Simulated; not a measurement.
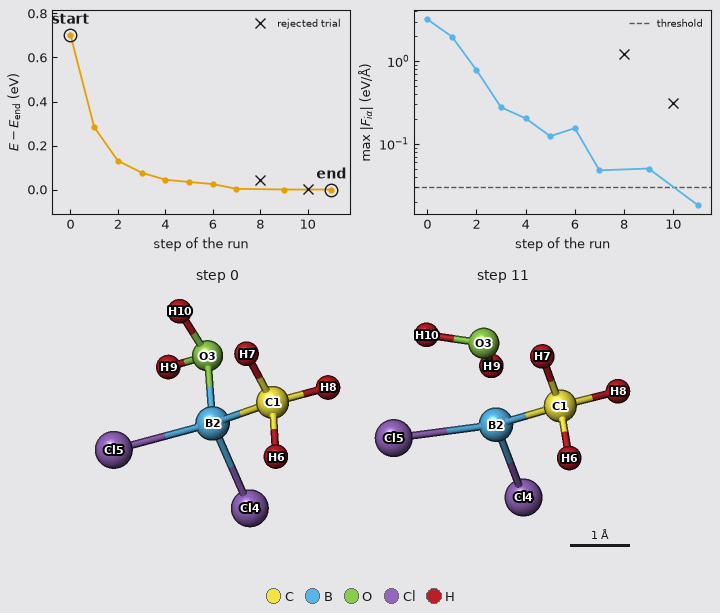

First and last geometry of a relaxation of CH₅BCl₂O (coarse preliminary run), with the history of the run. A ball-and-stick model, seen from a free direction.

The start comes from a force field.

Level of theory: RKS PBE-D4/def2-SVP.

The input:
```yaml
crystal:
  periodic: [false, false, false]
  atoms:
    - {symbol: C, position_ang: [-1.054700, -0.584000, 0.176900]}
    - {symbol: B, position_ang: [0.199200, 0.195500, -0.406400]}
    - {symbol: O, position_ang: [1.313300, -0.028200, 0.493100]}
    - {symbol: Cl, position_ang: [0.678200, -0.486400, -2.085400]}
    - {symbol: Cl, position_ang: [-0.139200, 2.014200, -0.597300]}
    - {symbol: H, position_ang: [-1.951000, -0.391600, -0.540900]}
    - {symbol: H, position_ang: [-1.354700, -0.106300, 1.153600]}
    - {symbol: H, position_ang: [-0.860600, -1.606000, 0.282700]}
    - {symbol: H, position_ang: [2.114500, 0.483000, 0.158500]}
    - {symbol: H, position_ang: [1.138100, 0.458600, 1.368100]}
basis:
  gaussian: {orbitals: def2-SVP}
hamiltonian: {xc: pbe, dispersion: d4}
relax: {f_tol: 0.03, max_steps: 200}
```

Q: Read the history and describe the run.

A: It converged. The largest move after the best rigid fit is that of H10, 0.83 Å. Largest moves by element: H 0.83 Å, Cl 0.30 Å, O 0.27 Å, B 0.16 Å, C 0.12 Å. Among the contacts that change: B2–O3 1.449 → 1.702 Å, C1–H8 1.046 → 1.109 Å, C1–H6 1.164 → 1.109 Å, O3–H10 1.017 → 0.988 Å. Bond angles that change, for instance: C1–B2–Cl4 110.6° → 116.4°, H9–O3–H10 100.4° → 105.5°, Cl4–B2–Cl5 108.1° → 112.7°. The energy falls by 0.703 eV in 9 accepted moves (11 points after the start). The largest force component goes from 3.2 to 0.018 eV/Å. The line search rejected the trial steps at points 8, 10 of the run, counted from 0.

Timing: a run of the calculation behind this (10 atoms in its input) took 36 s of wall time on 2 threads of AMD EPYC 7R13. The command was `dft run in.yaml --threads 2 --pin off --events-out ev --progress --plain --max-ram 22528MiB --backend cpu`. The host was shared with other jobs. The program was a development build.
